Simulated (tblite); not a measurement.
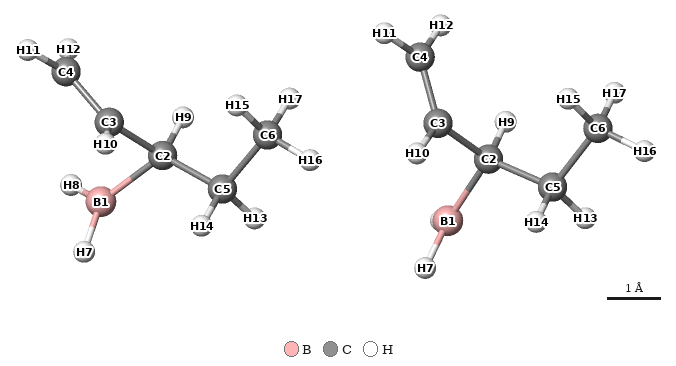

Two geometries of C5H11B, drawn at one scale. One is the start of a relaxation, the other its converged end. Style: ball-and-stick. Shown at a tilt.

Theory: GFN2-xTB geometry optimisation, gas phase (tblite 0.8.0). 

Which geometry has the lower energy?

The left one is the relaxed one. H8 moves most after the best rigid fit: 0.99 Å. By element the largest moves are H 0.99 Å, C 0.52 Å, B 0.44 Å. Among the contacts that change: B1–C3 2.526 → 2.097 Å, C2–C3 1.530 → 1.503 Å, C5–H13 1.115 → 1.092 Å, B1–C2 1.590 → 1.572 Å. Among the angles between lasting bonds that change: B1–C2–C3 108.1° → 86.0°, B1–C2–C5 110.9° → 120.2°, B1–C2–H9 107.7° → 115.3°. Groups turn about C2–C3 by about 35°, B1–C2 by about 20°. The energy falls by 0.156 eV in 113 geometry steps.

Time and hardware: the GFN2-xTB geometry optimisation behind this (17 atoms in its input) took 0.55 s of wall time on one thread of Arm Neoverse V1, with a peak memory of 0.18 GiB. The host was shared, so the time is rough.
